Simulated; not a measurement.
Sr₈Hf₈O₂₃ (charge −1): single-point calculation (part 1 of 2)

The run: single-point calculation of Sr₈Hf₈O₂₃ (defect cell, 39 atoms in the cell, total charge −1). Method and program: DFT, HSE06, PAW, plane waves (unnamed code).

Figures and captions count atoms from 1; the log counts them from 0 in places.

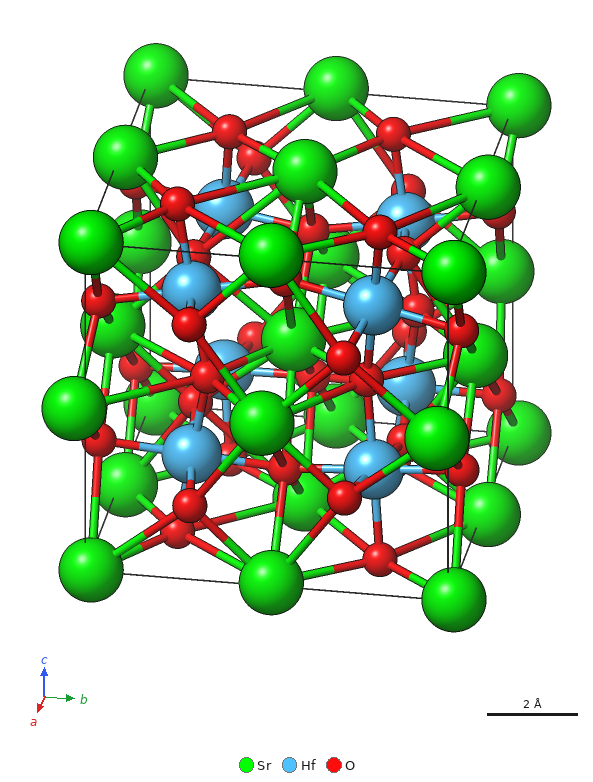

Figure 1. The input geometry (ball-and-stick view of the cell of the calculation, seen at an oblique angle).

### Input
```yaml
crystal:
  lattice:
    - [8.211132, 0.000000, 0.000000]
    - [0.000000, 8.211132, 0.000000]
    - [0.000000, 0.000000, 8.211132]
  atoms:
    - { symbol: Sr, position: [0.990212, 0.014638, 0.998995] }
    - { symbol: Sr, position: [0.014655, 0.972186, 0.500398] }
    - { symbol: Sr, position: [0.981946, 0.509790, 0.000847] }
    - { symbol: Sr, position: [0.007281, 0.488562, 0.498977] }
    - { symbol: Sr, position: [0.478507, 0.017738, 0.998826] }
    - { symbol: Sr, position: [0.513072, 0.988949, 0.499381] }
    - { symbol: Sr, position: [0.478467, 0.512241, 0.000384] }
    - { symbol: Sr, position: [0.504573, 0.485794, 0.498275] }
    - { symbol: Hf, position: [0.247173, 0.248945, 0.253411], spin: 0.5 }
    - { symbol: Hf, position: [0.250243, 0.248757, 0.745942], spin: 0.5 }
    - { symbol: Hf, position: [0.248589, 0.749586, 0.249244] }
    - { symbol: Hf, position: [0.249838, 0.747919, 0.751060] }
    - { symbol: Hf, position: [0.747916, 0.248864, 0.251362] }
    - { symbol: Hf, position: [0.749141, 0.248993, 0.749956] }
    - { symbol: Hf, position: [0.747485, 0.749979, 0.249605] }
    - { symbol: Hf, position: [0.748029, 0.749373, 0.751303] }
    - { symbol: O, position: [0.284741, 0.270144, 0.001350] }
    - { symbol: O, position: [0.219845, 0.709774, 0.000418] }
    - { symbol: O, position: [0.279492, 0.785124, 0.500621] }
    - { symbol: O, position: [0.729751, 0.206199, 0.001396] }
    - { symbol: O, position: [0.764865, 0.295242, 0.501456] }
    - { symbol: O, position: [0.795554, 0.775880, 0.000803] }
    - { symbol: O, position: [0.706566, 0.723129, 0.500729] }
    - { symbol: O, position: [0.999104, 0.288234, 0.224720] }
    - { symbol: O, position: [0.999999, 0.286641, 0.777697] }
    - { symbol: O, position: [0.998149, 0.714198, 0.286193] }
    - { symbol: O, position: [0.998729, 0.711715, 0.714104] }
    - { symbol: O, position: [0.498034, 0.214349, 0.279780] }
    - { symbol: O, position: [0.499293, 0.209587, 0.723266] }
    - { symbol: O, position: [0.499251, 0.789389, 0.213148] }
    - { symbol: O, position: [0.500433, 0.789670, 0.786845] }
    - { symbol: O, position: [0.207124, 0.998752, 0.222415] }
    - { symbol: O, position: [0.209181, 0.997183, 0.784817] }
    - { symbol: O, position: [0.287385, 0.500845, 0.278553] }
    - { symbol: O, position: [0.292902, 0.499792, 0.725261] }
    - { symbol: O, position: [0.784047, 0.999860, 0.288933] }
    - { symbol: O, position: [0.786688, 0.999217, 0.715865] }
    - { symbol: O, position: [0.713218, 0.499862, 0.213108] }
    - { symbol: O, position: [0.713562, 0.499357, 0.789526] }
  symmetry: { detect: false }
kpoints:
  mp_grid: { grid: [1, 1, 1], shift: [0.25, 0.25, 0.25] }
hamiltonian:
  xc: hse06
total_charge: -1
magnetization:
  spin_polarized: true
scf:
  occupations: { method: fermi_dirac, width: 0.01 }
output:
  forces: true
  eigenvalues: true
  populations: true
  charged_corrections: { epsilon: 26 }
  eigenstates: { kpoints: [[0.25, 0.25, 0.25]], e_range: [-6.0, 6.0], localisation: true }
```

Run on 8 threads of Arm Neoverse-V1, 18 GiB of memory available, shared host.

Launch command:
```bash
dft run in.yaml --threads 8 --pin off --max-ram 17100MiB --runs-dir r --events-out ev --progress --plain
```

### Output
```
Pseudopotentials: kind: paw
Functional definition: HSE06
  parameter a = 0.25
  parameter omega = 0.11/bohr
  exchange = pbe_x - a*pbe_x_sr(omega) + a*exact_x_sr(omega)
  correlation = pbe_c
Crystal: 39 atoms, lattice volume = 553.617 Å³
Basis set: ecut = 420 eV, 10827 PW (Γ), exchange–correlation on 120×120×120 points (8 copies of the dense FFT grid, shifted against one another)
Bands: 257, of which v1, the nominal top of the filled ones, is band 214 counted from 1 (213 counted from 0)
Symmetry: 1 space group operations
k-points: 1
Non-local potential: Sr, projectors of the file, l = 0: 3, l = 1: 2, l = 2: 2
Non-local potential: Hf, projectors of the file, l = 0: 3, l = 1: 2, l = 2: 2, l = 3: 3
Non-local potential: O, projectors of the file, l = 0: 2, l = 1: 2, l = 2: 1
PAW form: soft (Blöchl's): semilocal exchange-correlation on the pseudo side does not see the compensation charge
PAW frozen core: Sr, regenerated for the run's functional, and the local potential with it (the file was generated under x = pbe(κ = 0.804, μ = 0.2195149727645171), c = pbe(β = 0.06672455060314922))
PAW frozen core: Hf, regenerated for the run's functional, and the local potential with it (the file was generated under x = pbe(κ = 0.804, μ = 0.2195149727645171), c = pbe(β = 0.06672455060314922))
PAW frozen core: O, regenerated for the run's functional, and the local potential with it (the file was generated under x = pbe(κ = 0.804, μ = 0.2195149727645171), c = pbe(β = 0.06672455060314922))
PAW one-centre angular grid: Sr, 110 points (default); XC on 64 Gauss nodes
PAW one-centre angular grid: Hf, 590 points (default); XC on 64 Gauss nodes
PAW one-centre angular grid: O, 110 points (default); XC on 96 Gauss nodes
Initial density: superposition of atomic densities (chi_scale 0.1, normalization cell, long waves kept (reshape's long-wave potential 0.27 eV rms))
Starting moments: Σ|m| = 1 μB on 2 of 39 sites
Initial wavefunctions: pseudopotential atomic-orbital guess
Functional: x = pbe(κ = 0.804, μ = 0.2195149727645171), c = pbe(β = 0.06672455060314922), warm-up for x = pbe(κ = 0.804, μ = 0.2195149727645171) + 0.25 (exact − pbe) at short range (hse, ω = 0.20786987370883472 Å⁻¹), c = pbe(β = 0.06672455060314922); HSE06 as pw.x's `hse` composes it (authors' and Libxc's form: `xc: wpbeh`)
iter 1 solved again at ethr=8.71e-3 eV; its pass at ethr=1.00e-1 eV (dr2=3.72e1 eV) is discarded
SCF iter   1: F=—  HF=-167238.833205 eV  |F-HF|=—  |Δ(HF+E_count)|=         —  Δρ=4.34e-2 (↑3.91e-2 ↓4.34e-2)  dr2=3.88e1  dr2_m=4.14e-1  M=0.950 μB ∫|m|=0.988 μB  β_m=0.30  ethr=8.71e-3  ⟨swp⟩=11.0  Hψ=3047  notcnv=0
preconditioner: auto → none  [insulator: Δε(μ)=0.073 eV  Ē_g=14.788 eV  σ=0.010 eV  W_gap=0.95  n_scr=170 (ndim 8)  ℏωp=29.4 eV  f_vac=0.000  D(μ)=4.83/eV (n_scr^D=18)]
SCF iter   2: F=—  HF=-167230.812166 eV  |F-HF|=—  |Δ(HF+E_count)|=    8.02e0  Δρ=1.87e-2 (↑1.87e-2 ↓1.83e-2)  dr2=6.65e0  dr2_m=2.57e-1  M=0.558 μB ∫|m|=0.591 μB  β_m=0.30  ethr=8.71e-3  ⟨swp⟩=7.0  Hψ=1397  notcnv=0  defer=2
SCF iter   3: F=—  HF=-167230.352439 eV  |F-HF|=—  |Δ(HF+E_count)|=   4.60e-1  Δρ=1.27e-2 (↑1.19e-2 ↓1.27e-2)  dr2=2.31e0  dr2_m=1.08e-1  M=0.994 μB ∫|m|=1.026 μB  β_m=0.30  ethr=1.56e-3  ⟨swp⟩=6.0  Hψ=1206  notcnv=0  defer=6
SCF iter   4: F=—  HF=-167230.436844 eV  |F-HF|=—  |Δ(HF+E_count)|=   8.44e-2  Δρ=6.85e-3 (↑6.78e-3 ↓6.85e-3)  dr2=4.46e-1  dr2_m=5.95e-2  M=0.990 μB ∫|m|=1.026 μB  β_m=0.30  ethr=5.40e-4  ⟨swp⟩=7.0  Hψ=1298  notcnv=0  defer=12
SCF iter   5: F=—  HF=-167230.595244 eV  |F-HF|=—  |Δ(HF+E_count)|=   1.58e-1  Δρ=3.69e-3 (↑3.69e-3 ↓3.45e-3)  dr2=7.09e-2  dr2_m=2.83e-2  M=0.999 μB ∫|m|=1.048 μB  β_m=0.30  ethr=1.04e-4  ⟨swp⟩=7.0  Hψ=1357  notcnv=0  defer=12
SCF iter   6: F=—  HF=-167230.635080 eV  |F-HF|=—  |Δ(HF+E_count)|=   3.98e-2  Δρ=2.25e-3 (↑2.25e-3 ↓1.89e-3)  dr2=1.73e-2  dr2_m=1.45e-2  M=1.000 μB ∫|m|=1.057 μB  β_m=0.30  ethr=1.66e-5  ⟨swp⟩=5.5  Hψ=1219  notcnv=0  defer=22
SCF iter   7: F=—  HF=-167230.645390 eV  |F-HF|=—  |Δ(HF+E_count)|=   1.03e-2  Δρ=1.37e-3 (↑1.37e-3 ↓1.13e-3)  dr2=1.98e-3  dr2_m=7.42e-3  M=1.000 μB ∫|m|=1.068 μB  β_m=1.00  ethr=4.05e-6  ⟨swp⟩=6.5  Hψ=1402  notcnv=0  defer=26
SCF iter   8: F=—  HF=-167230.649833 eV  |F-HF|=—  |Δ(HF+E_count)|=   4.44e-3  Δρ=2.75e-4 (↑2.75e-4 ↓1.93e-4)  dr2=6.84e-4  dr2_m=1.05e-4  M=1.000 μB ∫|m|=1.094 μB  β_m=0.30  ethr=4.63e-7  ⟨swp⟩=9.0  Hψ=1621  notcnv=0  defer=18
SCF iter   9: F=—  HF=-167230.650179 eV  |F-HF|=—  |Δ(HF+E_count)|=   3.46e-4  Δρ=1.66e-4 (↑1.66e-4 ↓1.22e-4)  dr2=1.09e-4  dr2_m=5.52e-5  M=1.000 μB ∫|m|=1.097 μB  β_m=0.30  ethr=1.60e-7  ⟨swp⟩=6.0  Hψ=1096  notcnv=0  defer=12
Mixer restart at iter 9: flushing history
spin-set hold released at iteration 9 (site moments contracting): the magnetisation degrees of freedom join the quasi-Newton model from the next iteration; the mixer history was flushed
SCF iter  10: F=—  HF=-167230.650375 eV  |F-HF|=—  |Δ(HF+E_count)|=   1.96e-4  Δρ=1.25e-4 (↑1.25e-4 ↓9.10e-5)  dr2=5.15e-5  dr2_m=3.64e-5  M=1.000 μB ∫|m|=1.099 μB  β_m=0.65  ethr=2.56e-8  ⟨swp⟩=5.0  Hψ=1064  notcnv=0  defer=11
SCF iter  11: F=—  HF=-167230.650883 eV  |F-HF|=—  |Δ(HF+E_count)|=   5.09e-4  Δρ=1.61e-4 (↑1.61e-4 ↓7.48e-5)  dr2=1.43e-3  dr2_m=1.81e-5  M=1.000 μB ∫|m|=1.107 μB  β_m=0.43  ethr=1.21e-8  ⟨swp⟩=7.5  Hψ=1729  notcnv=0  defer=7
SCF iter  12: F=—  HF=-167230.650630 eV  |F-HF|=—  |Δ(HF+E_count)|=   2.53e-4  Δρ=3.11e-5 (↑3.11e-5 ↓2.46e-5)  dr2=6.22e-6  dr2_m=3.11e-6  M=1.000 μB ∫|m|=1.107 μB  β_m=0.58  ethr=1.21e-8  ⟨swp⟩=7.5  Hψ=1534  notcnv=0  defer=3
SCF iter  13: F=-167230.650636 eV  HF=-167230.650636 eV  |F-HF|=8.92e-7  |Δ(HF+E_count)|=   5.17e-6  Δρ=1.91e-5 (↑1.91e-5 ↓1.26e-5)  dr2=1.70e-6  dr2_m=1.02e-6  M=1.000 μB ∫|m|=1.108 μB  ethr=1.46e-9  ⟨swp⟩=6.0  Hψ=1222  notcnv=0  defer=2
SCF 1 stopped early in 13 iterations: F = -167230.650636 eV  dr2 = 1.70e-6
  greatest PAW one-centre occupation: 0.999 electrons in one spin orbital (limit 2), on the Hf atom at site 15 (counted from 0), in its partial waves of l = 0
Initial density: handed on by an earlier stage of this run
Starting moments: Σ|m| = 1 μB on 2 of 39 sites; this step starts from the density that it was given
Initial wavefunctions: those handed on with the density
Functional: x = pbe(κ = 0.804, μ = 0.2195149727645171) + 0.25 (exact − pbe) at short range (hse, ω = 0.20786987370883472 Å⁻¹), c = pbe(β = 0.06672455060314922); HSE06 as pw.x's `hse` composes it (authors' and Libxc's form: `xc: wpbeh`)
Exchange kernel: α = 0.2500, screened, ω = 0.2079 Å⁻¹, Wigner–Seitz truncation, v(0) = 795.0058 eV·Å³, q-mesh 1×1×1, nearest image of the exchange supercell L = 8.21 Å, pair-density grid 40×40×40, without the augmentation charges, whose exchange is taken in its separable form (sized by the pseudopotential files, 54×54×54 at the most)
Frozen-core exchange: fock
SCF iter   1: F=—  HF=-167251.219853 eV  |F-HF|=—  |Δ(HF+E_count)|=         —  Δρ=4.55e-3 (↑4.55e-3 ↓4.49e-3)  dr2=5.41e-1  dr2_m=9.37e-4  M=1.000 μB ∫|m|=1.130 μB  β_m=0.30  ethr=3.98e-9  ⟨swp⟩=16.5  Hψ=3933  notcnv=0
preconditioner: auto → none  [insulator: Δε(μ)=0.694 eV  Ē_g=17.568 eV  σ=0.010 eV  W_gap=1.00  n_scr=170 (ndim 8)  ℏωp=29.4 eV  f_vac=0.004  D(μ)=0.00/eV (n_scr^D=0)]
SCF iter   2: F=—  HF=-167251.037884 eV  |F-HF|=—  |Δ(HF+E_count)|=   1.82e-1  Δρ=3.37e-3 (↑3.37e-3 ↓3.23e-3)  dr2=2.29e-1  dr2_m=1.07e-3  M=1.000 μB ∫|m|=1.135 μB  β_m=0.46  ethr=3.98e-9  ⟨swp⟩=7.0  Hψ=2700  notcnv=0
SCF iter   3: F=—  HF=-167250.934013 eV  |F-HF|=—  |Δ(HF+E_count)|=   1.04e-1  Δρ=2.43e-3 (↑2.43e-3 ↓2.40e-3)  dr2=7.63e-2  dr2_m=2.37e-4  M=1.000 μB ∫|m|=1.141 μB  β_m=0.51  ethr=3.98e-9  ⟨swp⟩=10.0  Hψ=3027  notcnv=0
SCF iter   4: F=—  HF=-167250.903540 eV  |F-HF|=—  |Δ(HF+E_count)|=   3.05e-2  Δρ=6.02e-4 (↑6.02e-4 ↓5.65e-4)  dr2=7.33e-3  dr2_m=1.10e-4  M=1.000 μB ∫|m|=1.141 μB  β_m=0.49  ethr=3.98e-9  ⟨swp⟩=7.0  Hψ=2556  notcnv=0
hybrid outer 1: dexx = +2.218e-1 eV, tail = 4.47e-3 eV
preconditioner: auto → none  [insulator: Δε(μ)=0.739 eV  Ē_g=17.359 eV  σ=0.010 eV  W_gap=1.00  n_scr=170 (ndim 8)  ℏωp=29.4 eV  f_vac=0.008  D(μ)=0.00/eV (n_scr^D=0)]
SCF iter   8: F=—  HF=-167250.893622 eV  |F-HF|=—  |Δ(HF+E_count)|=   1.66e-7  Δρ=1.38e-6 (↑1.38e-6 ↓1.01e-6)  dr2=6.84e-8  dr2_m=1.65e-9  M=1.000 μB ∫|m|=1.145 μB  β_m=0.60  ethr=4.11e-11  ⟨swp⟩=7.0  Hψ=1305  notcnv=0  defer=2
iter 9 solved again at ethr=1.46e-12 eV; its pass at ethr=1.47e-11 eV (dr2=6.22e-9 eV) is discarded
SCF iter   9: F=—  HF=-167250.893622 eV  |F-HF|=—  |Δ(HF+E_count)|=   2.42e-9  Δρ=6.12e-7 (↑5.45e-7 ↓6.12e-7)  dr2=6.82e-9  dr2_m=7.98e-10  M=1.000 μB ∫|m|=1.145 μB  β_m=0.67  ethr=3.05e-12 (applied; sched 1.46e-12)  ⟨swp⟩=3.0  Hψ=2193  notcnv=0  defer=3
SCF iter  10: F=—  HF=-167250.893622 eV  |F-HF|=—  |Δ(HF+E_count)|=   1.31e-9  Δρ=4.12e-7 (↑4.12e-7 ↓2.83e-7)  dr2=3.09e-9  dr2_m=2.81e-10  M=1.000 μB ∫|m|=1.145 μB  β_m=0.62  ethr=3.08e-12 (applied; sched 1.46e-12)  ⟨swp⟩=5.0  Hψ=1074  notcnv=0  defer=8
SCF iter  11: F=—  HF=-167250.893622 eV  |F-HF|=—  |Δ(HF+E_count)|=  3.78e-10  Δρ=2.15e-7 (↑2.15e-7 ↓1.51e-7)  dr2=6.26e-10  dr2_m=1.29e-10  M=1.000 μB ∫|m|=1.145 μB  β_m=0.77  ethr=3.05e-12 (applied; sched 1.00e-12)  ⟨swp⟩=3.5  Hψ=945  notcnv=0
SCF iter  12: F=-167250.893622 eV  HF=-167250.893622 eV  |F-HF|=1.46e-10  |Δ(HF+E_count)|=  3.49e-10  Δρ=9.55e-8 (↑9.55e-8 ↓8.37e-8)  dr2=1.73e-10  dr2_m=2.02e-11  M=1.000 μB ∫|m|=1.145 μB  ethr=3.09e-12 (applied; sched 1.00e-12)  ⟨swp⟩=6.0  Hψ=952  notcnv=0
SCF 3 converged in 12 iterations: F = -167250.893622 eV  dr2 = 1.73e-10
  Residual-converged pass: ⟨swp⟩=4.0  Hψ=1207  notcnv=0  max |occ|·‖R‖ = 2.1e-7 eV (tolerance 2.7e-7 eV)  dr2=1.96e-10  dr2_m=2.26e-11  dr2_onsite=2.78e-11  max |Δocc| = 1.1e-24
  greatest PAW one-centre occupation: 1.003 electrons in one spin orbital (limit 2), on the Hf atom at site 15 (counted from 0), in its partial waves of l = 0
hybrid outer 2: dexx = +8.830e-5 eV, tail = 2.54e-6 eV, Δε = 1.52e-2 eV (about 1.62e-3 eV left of the loop's levels), ΔF = 1.95e-2 eV/Å (tail 4.48e-3)
```
